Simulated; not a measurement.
Single-point calculation, with input and output: WSe

WSe (P6₃/mmc, 4 atoms in the cell), computed with DFT r2SCAN+U, scalar-relativistic, plane waves, PAW, Ueff = 6.2 eV on W d.

The structure was built on a prototype by a generator; it need not be a known phase. The run did not end well. It belongs to a series of runs on one base structure; here: antiferromagnetic in the cell, signs +-.

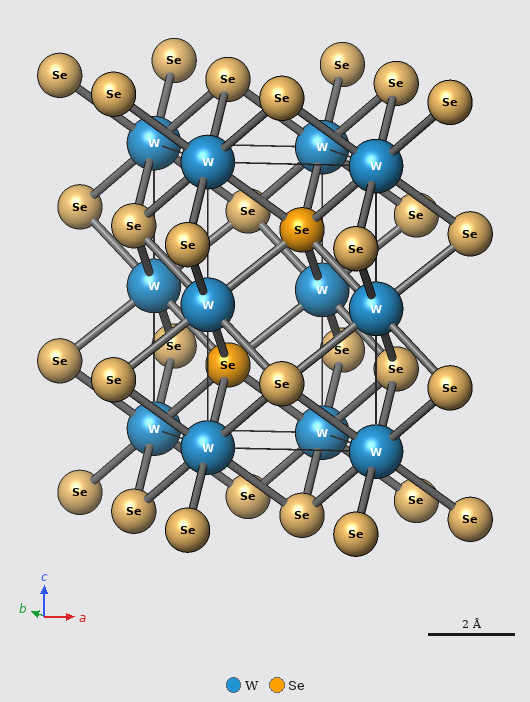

*The structure (ball-and-stick view of the cell of the calculation, seen slightly off an axis; neighbours outside the cell are drawn fainter). An atom can appear more than once, as a periodic image.*

Near neighbours in the periodic cell (some may lie outside the picture): W has 6 Se at 2.88 Å; Se has 6 W at 2.88 Å.

The input
```yaml
crystal:
  lattice:
    - [4.0372571324, 0.0, 0.0]
    - [-2.0186285662, 3.4963672383, 0.0]
    - [0.0, 0.0, 6.7531449163]
  atoms:
    - { symbol: W, position: [0.0, 0.0, 0.0], spin: 1.0 }
    - { symbol: W, position: [0.0, 0.0, 0.5], spin: -1.0 }
    - { symbol: Se, position: [0.3333333333, 0.6666666667, 0.25] }
    - { symbol: Se, position: [0.6666666667, 0.3333333333, 0.75] }
basis:
  ecutwfc: 500
kpoints:
  mp_grid: { grid: [12, 12, 6] }
hamiltonian:
  xc: r2scan
  hubbard: { sites: [{ species: W, l: d, u_eff: 6.2 }] }
scf:
  occupations: { method: gaussian, width: 0.1 }
output:
  forces: true
  stress: true
  eigenvalues: true
  populations: true
magnetization:
  spin_polarized: true
```

Launch command:
```bash
dft run input.yaml --threads 1 --pin off --max-ram 2560MiB --backend cpu --events-out ev --progress --plain --runs-dir out
```

What the program printed
```
W: projections on atomic orbitals take those of the free atom [Kr 4d10 4f14] 5s2 5p6 5d4 6s2, of charge +0.00 (hamiltonian.pseudopotentials.projection_atoms); the dataset's partial waves leave at most 6.5e-5 of an orbital's norm unspanned inside its sphere
Se: projections on atomic orbitals take those of the free atom [Ar] 3d10 4s2 4p4, of charge +0.00 (hamiltonian.pseudopotentials.projection_atoms); the dataset's partial waves leave at most 2.3e-6 of an orbital's norm unspanned inside its sphere
Engine: dft, aarch64-unknown-linux-gnu
Pseudopotentials: kind: paw
Pseudopotential: W, paw, valence charge 14, recommended cutoff 500 eV (meta_gga), W.paw
Pseudopotential: Se, paw, valence charge 16, recommended cutoff 500 eV (meta_gga), Se.paw
Functional definition: r2SCAN
  parameter k0 = 0.174
  parameter k1 = 0.065
  parameter a1 = 4.9479
  exchange = r2scan_x(k0 = k0, k1 = k1, a1 = a1)
  correlation = r2scan_c
Crystal: 4 atoms, lattice volume = 95.326 Å³
Basis set: ecut = 500 eV, 2419 PW (Γ), exchange–correlation on 120×120×200 points (64 copies of the dense FFT grid, shifted against one another)
Bands: 38, of which v1, the nominal top of the filled ones, is band 30 counted from 1 (29 counted from 0)
Symmetry: 12 space group operations
Space group: P-3m1 (ITA 164), of the structure as read, at distance tolerance 4.6e-5 Å
Magnetic group: BNS 194.269 (UNI 1499), of the structure as read, at distance tolerance 4.6e-5 Å
k-points: 100 of 864
Non-local potential: W, projectors of the file, l = 0: 3, l = 1: 2, l = 2: 2, l = 3: 1
Non-local potential: Se, projectors of the file, l = 0: 2, l = 1: 2, l = 2: 3, l = 3: 1
PAW form: soft (Blöchl's): semilocal exchange-correlation on the pseudo side does not see the compensation charge
PAW frozen core: W, regenerated for the run's functional (the file was generated under x = pbe(κ = 0.804, μ = 0.2195149727645171), c = pbe(β = 0.06672455060314922))
PAW frozen core: Se, regenerated for the run's functional (the file was generated under x = pbe(κ = 0.804, μ = 0.2195149727645171), c = pbe(β = 0.06672455060314922))
PAW one-centre angular grid: W, 590 points (default); XC on 160 Gauss nodes
PAW one-centre angular grid: Se, 590 points (default); XC on 160 Gauss nodes
Initial density: superposition of atomic densities (chi_scale 0.1, normalization cell)
Starting moments: Σ|m| = 2 μB on 2 of 4 sites
Starting magnetic order: altermagnet, g-wave, bulk spin-momentum locking; spin-degenerate planes through Γ normal to [0 0 1], [1 -1 0], [1 2 0], [2 1 0] of the run's lattice
Initial wavefunctions: pseudopotential atomic-orbital guess
Functional: x = r2scan, c = r2scan; τ floored in thin density (d = 2e-4 eV/Å³)
iter 1 solved again at ethr=8.04e-4 eV; its pass at ethr=3.10e-3 eV (dr2=4.82e-1 eV) is discarded
SCF iter   1: F=—  HF=-31730.278083 eV  |F-HF|=—  |Δ(HF+E_count)|=         —  Δρ=3.40e-2 (↑3.40e-2 ↓3.40e-2)  dr2=4.83e-1  dr2_τ=1.36e-1  dr2_m=8.43e-1  M=0.000 μB ∫|m|=4.790 μB  β_m=1.00  ethr=8.04e-4  ⟨swp⟩=1.0  Hψ=34655  notcnv=0
preconditioner: auto → Kerker (q_TF=auto, 2.526 Å⁻¹)  [metal: Δε(μ)=0.003 eV  Ē_g=7.339 eV  σ=0.100 eV  W_gap=0.02  n_scr=22 (ndim 8)  ℏωp=18.6 eV  f_vac=0.000  D(μ)=3.76/eV (n_scr^D=34)]
spin=Collinear: Kerker preconditioning applied to the charge; magnetization (m = ρ↑ − ρ↓) channel mixes plain (no charge-response kernel on spin).
SCF iter   2: F=—  HF=-31734.200428 eV  |F-HF|=—  |Δ(HF+E_count)|=    3.92e0  Δρ=2.04e-2 (↑2.04e-2 ↓2.04e-2)  dr2=2.27e-1  dr2_τ=3.63e-2  dr2_m=2.78e-1  M=0.000 μB ∫|m|=6.419 μB  β_m=1.00  ethr=8.04e-4  ⟨swp⟩=3.1  Hψ=16629  notcnv=0  defer=4  κ⁻¹=1.0e0(r=1)
SCF iter   3: F=—  HF=-31736.309016 eV  |F-HF|=—  |Δ(HF+E_count)|=    2.11e0  Δρ=1.10e-2 (↑1.10e-2 ↓1.10e-2)  dr2=1.67e-1  dr2_τ=1.01e-2  dr2_m=6.10e-2  M=0.000 μB ∫|m|=7.173 μB  β_m=1.00  ethr=3.78e-4  ⟨swp⟩=2.1  Hψ=13490  notcnv=0  defer=322  κ⁻¹=2.4e-2(r=2)
SCF iter   4: F=—  HF=-31737.510726 eV  |F-HF|=—  |Δ(HF+E_count)|=    1.20e0  Δρ=4.41e-3 (↑4.41e-3 ↓4.41e-3)  dr2=3.37e-2  dr2_τ=1.20e-3  dr2_m=1.07e-2  M=-0.000 μB ∫|m|=7.526 μB  β_m=1.00  ethr=2.78e-4  ⟨swp⟩=2.2  Hψ=16120  notcnv=0  defer=380  κ⁻¹=5.5e-3(r=3)
SCF iter   5: F=—  HF=-31738.185164 eV  |F-HF|=—  |Δ(HF+E_count)|=   6.74e-1  Δρ=2.55e-3 (↑2.55e-3 ↓2.55e-3)  dr2=6.63e-3  dr2_τ=4.24e-4  dr2_m=3.91e-3  M=-0.000 μB ∫|m|=7.738 μB  β_m=1.00  ethr=5.62e-5  ⟨swp⟩=2.1  Hψ=14930  notcnv=0  defer=430  κ⁻¹=2.5e-3(r=4)
SCF iter   6: F=—  HF=-31738.575126 eV  |F-HF|=—  |Δ(HF+E_count)|=   3.90e-1  Δρ=1.97e-3 (↑1.97e-3 ↓1.96e-3)  dr2=7.16e-3  dr2_τ=4.33e-4  dr2_m=2.44e-3  M=-0.000 μB ∫|m|=7.899 μB  β_m=1.00  ethr=1.10e-5  ⟨swp⟩=2.2  Hψ=14717  notcnv=0  defer=436  κ⁻¹=4.7e-5(r=5)
SCF iter   7: F=—  HF=-31738.789738 eV  |F-HF|=—  |Δ(HF+E_count)|=   2.15e-1  Δρ=9.88e-4 (↑9.88e-4 ↓9.87e-4)  dr2=3.18e-4  dr2_τ=5.68e-5  dr2_m=6.64e-4  M=0.000 μB ∫|m|=7.992 μB  β_m=0.30  ethr=1.10e-5  ⟨swp⟩=2.2  Hψ=14629  notcnv=0  defer=442
Mixer restart at iter 7: flushing history
spin-set hold released at iteration 7 (site moments contracting): the magnetisation degrees of freedom join the quasi-Newton model from the next iteration; the mixer history was flushed
SCF iter   8: F=—  HF=-31738.911789 eV  |F-HF|=—  |Δ(HF+E_count)|=   1.22e-1  Δρ=1.32e-3 (↑1.32e-3 ↓1.32e-3)  dr2=1.20e-3  dr2_τ=6.41e-5  dr2_m=1.38e-3  M=0.000 μB ∫|m|=8.055 μB  β_m=0.30  ethr=5.30e-7  ⟨swp⟩=2.8  Hψ=14394  notcnv=0  defer=444  κ⁻¹=1.0e0(r=1)
SCF iter   9: F=—  HF=-31739.068215 eV  |F-HF|=—  |Δ(HF+E_count)|=   1.56e-1  Δρ=2.01e-3 (↑2.01e-3 ↓2.01e-3)  dr2=7.73e-3  dr2_τ=2.62e-5  dr2_m=2.56e-3  M=0.000 μB ∫|m|=8.232 μB  β_m=0.30  ethr=5.30e-7  ⟨swp⟩=3.6  Hψ=17683  notcnv=0  defer=470  κ⁻¹=2.6e-3(r=2)
SCF iter  10: F=—  HF=-31739.076506 eV  |F-HF|=—  |Δ(HF+E_count)|=   8.29e-3  Δρ=8.90e-4 (↑8.90e-4 ↓8.87e-4)  dr2=2.06e-3  dr2_τ=8.78e-6  dr2_m=4.14e-4  M=0.000 μB ∫|m|=8.279 μB  β_m=0.30  ethr=5.30e-7  ⟨swp⟩=3.0  Hψ=16745  notcnv=0  defer=458  κ⁻¹=1.2e-3(r=3)
SCF iter  11: F=—  HF=-31739.078649 eV  |F-HF|=—  |Δ(HF+E_count)|=   2.14e-3  Δρ=4.68e-4 (↑4.68e-4 ↓4.68e-4)  dr2=3.00e-4  dr2_τ=6.28e-6  dr2_m=1.16e-4  M=0.001 μB ∫|m|=8.318 μB  β_m=0.38  ethr=5.30e-7  ⟨swp⟩=3.0  Hψ=15228  notcnv=0  defer=464  κ⁻¹=4.0e-4(r=4)
SCF iter  12: F=—  HF=-31739.078978 eV  |F-HF|=—  |Δ(HF+E_count)|=   3.30e-4  Δρ=1.41e-4 (↑1.38e-4 ↓1.41e-4)  dr2=4.23e-5  dr2_τ=1.09e-6  dr2_m=6.83e-6  M=0.001 μB ∫|m|=8.326 μB  β_m=0.45  ethr=5.00e-7  ⟨swp⟩=2.0  Hψ=13176  notcnv=0  defer=464  κ⁻¹=1.1e-4(r=5)
SCF iter  13: F=—  HF=-31739.079022 eV  |F-HF|=—  |Δ(HF+E_count)|=   4.41e-5  Δρ=7.33e-5 (↑7.25e-5 ↓7.33e-5)  dr2=1.42e-5  dr2_τ=2.96e-7  dr2_m=1.04e-6  M=0.002 μB ∫|m|=8.328 μB  β_m=0.51  ethr=7.05e-8  ⟨swp⟩=2.0  Hψ=13420  notcnv=0  defer=484  κ⁻¹=2.3e-5(r=6)
SCF iter  14: F=—  HF=-31739.079020 eV  |F-HF|=—  |Δ(HF+E_count)|=   2.51e-6  Δρ=4.85e-5 (↑4.85e-5 ↓4.31e-5)  dr2=7.39e-6  dr2_τ=8.71e-8  dr2_m=5.15e-7  M=0.003 μB ∫|m|=8.328 μB  β_m=0.55  ethr=2.37e-8  ⟨swp⟩=2.0  Hψ=12749  notcnv=0  defer=486  κ⁻¹=3.8e-6(r=7)
SCF iter  15: F=—  HF=-31739.079024 eV  |F-HF|=—  |Δ(HF+E_count)|=   4.08e-6  Δρ=3.46e-5 (↑2.94e-5 ↓3.46e-5)  dr2=5.30e-6  dr2_τ=2.81e-8  dr2_m=2.36e-7  M=0.005 μB ∫|m|=8.329 μB  β_m=0.54  ethr=1.23e-8  ⟨swp⟩=2.0  Hψ=9419  notcnv=0  defer=486  κ⁻¹=6.3e-7(r=8)
SCF iter  16: F=—  HF=-31739.079023 eV  |F-HF|=—  |Δ(HF+E_count)|=   5.44e-7  Δρ=3.28e-5 (↑2.69e-5 ↓3.28e-5)  dr2=4.31e-6  dr2_τ=2.57e-8  dr2_m=1.85e-7  M=0.004 μB ∫|m|=8.329 μB  β_m=0.50  ethr=8.83e-9  ⟨swp⟩=1.0  Hψ=7097  notcnv=0  defer=486  κ⁻¹=2.6e-7(r=8)
SCF iter  17: F=—  HF=-31739.079023 eV  |F-HF|=—  |Δ(HF+E_count)|=   5.93e-7  Δρ=2.61e-5 (↑2.14e-5 ↓2.61e-5)  dr2=1.32e-6  dr2_τ=1.92e-8  dr2_m=1.73e-7  M=0.001 μB ∫|m|=8.329 μB  β_m=0.30  ethr=7.18e-9  ⟨swp⟩=2.1  Hψ=9033  notcnv=0  defer=486  κ⁻¹=1.1e-6(r=8)
SCF iter  18: F=—  HF=-31739.079024 eV  |F-HF|=—  |Δ(HF+E_count)|=   1.37e-6  Δρ=8.37e-6 (↑8.37e-6 ↓7.99e-6)  dr2=1.71e-7  dr2_τ=5.08e-9  dr2_m=4.22e-9  M=0.000 μB ∫|m|=8.329 μB  β_m=0.30  ethr=2.20e-9  ⟨swp⟩=2.0  Hψ=13042  notcnv=0  defer=486  κ⁻¹=7.4e-7(r=8)
SCF iter  19: F=—  HF=-31739.079024 eV  |F-HF|=—  |Δ(HF+E_count)|=   8.39e-8  Δρ=5.92e-6 (↑5.92e-6 ↓5.58e-6)  dr2=6.00e-8  dr2_τ=2.57e-9  dr2_m=5.97e-9  M=0.000 μB ∫|m|=8.328 μB  β_m=1.20  ethr=1.67e-10  ⟨swp⟩=10.7  Hψ=30705  notcnv=0  κ⁻¹=2.1e-5(r=8)
SCF iter  20: F=-31739.079024 eV  HF=-31739.079024 eV  |F-HF|=6.17e-9  |Δ(HF+E_count)|=   4.07e-8  Δρ=1.57e-6 (↑1.57e-6 ↓1.57e-6)  dr2=7.56e-9  dr2_τ=1.01e-10  dr2_m=1.00e-10  M=0.000 μB ∫|m|=8.328 μB  ethr=1.00e-10  ⟨swp⟩=5.0  Hψ=25886  notcnv=0
SCF 1 converged in 20 iterations: F = -31739.079024 eV  dr2 = 7.56e-9
  greatest PAW one-centre occupation: 1.000 electrons in one spin orbital (limit 2), on the Se atom at site 3 (counted from 0), in its partial waves of l = 2
Symmetry: 4 space group operations
k-points: 242 of 864
Initial density: read from a saved state, or passed on in memory by an earlier SCF of this step, an earlier step, the calling program or the single point that the run made first
Starting moments: Σ|m| = 2 μB on 2 of 4 sites; this step starts from the density that it was given
Initial wavefunctions: those read from a saved state, or passed on in memory by an earlier step or the calling program
iter 1 solved again at ethr=1.26e-11 eV; its pass at ethr=1.67e-6 eV (dr2=7.56e-9 eV) is discarded
SCF iter   1: F=-31739.079024 eV  HF=-31739.079024 eV  |F-HF|=6.17e-9  |Δ(HF+E_count)|=         —  Δρ=1.57e-6 (↑1.57e-6 ↓1.57e-6)  dr2=7.56e-9  dr2_τ=1.01e-10  dr2_m=1.01e-10  M=0.000 μB ∫|m|=8.328 μB  ethr=1.26e-11  ⟨swp⟩=1.0  Hψ=80626  notcnv=0
preconditioner: auto → Kerker (q_TF=auto, 2.526 Å⁻¹)  [metal: Δε(μ)=0.008 eV  Ē_g=9.768 eV  σ=0.100 eV  W_gap=0.05  n_scr=22 (ndim 8)  ℏωp=18.6 eV  f_vac=0.014  D(μ)=4.89/eV (n_scr^D=36)]
spin=Collinear: Kerker preconditioning applied to the charge; magnetization (m = ρ↑ − ρ↓) channel mixes plain (no charge-response kernel on spin).
SCF iter   2: F=-31739.079024 eV  HF=-31739.079024 eV  |F-HF|=5.60e-9  |Δ(HF+E_count)|=   1.16e-8  Δρ=8.19e-7 (↑7.14e-7 ↓8.19e-7)  dr2=4.45e-9  dr2_τ=8.33e-11  dr2_m=1.64e-10  M=0.000 μB ∫|m|=8.328 μB  ethr=1.26e-11  ⟨swp⟩=1.0  Hψ=70698  notcnv=0
SCF 2 converged in 2 iterations: F = -31739.079024 eV  dr2 = 4.45e-9
iter 1 solved again at ethr=2.01e-11 eV; its pass at ethr=1.67e-6 eV (dr2=1.20e-8 eV) is discarded
SCF iter   1: F=-31739.079024 eV  HF=-31739.079024 eV  |F-HF|=6.17e-9  |Δ(HF+E_count)|=         —  Δρ=1.57e-6 (↑1.57e-6 ↓1.57e-6)  dr2=7.56e-9  dr2_τ=1.01e-10  dr2_m=1.01e-10  M=0.000 μB ∫|m|=8.328 μB  ethr=2.01e-11  ⟨swp⟩=1.0  Hψ=69122  notcnv=0
spin=Collinear: Kerker preconditioning applied to the charge; magnetization (m = ρ↑ − ρ↓) channel mixes plain (no charge-response kernel on spin).
```

What the run reported

```tsv
quantity	value
outcome	stopped at the time limit
space group (tolerance 0.01 Å)	P6₃/mmc (194)
hardware	1 thread of Arm Neoverse V1, 24 GiB of memory available, shared host
wall time	11 min
peak memory	2 GiB
```

Diagnosis

The run was cut off by its time limit, so the output is incomplete. The electronic state found may not be the lowest one. Notes on the run: the search outside the symmetry group is no proof of a minimum.
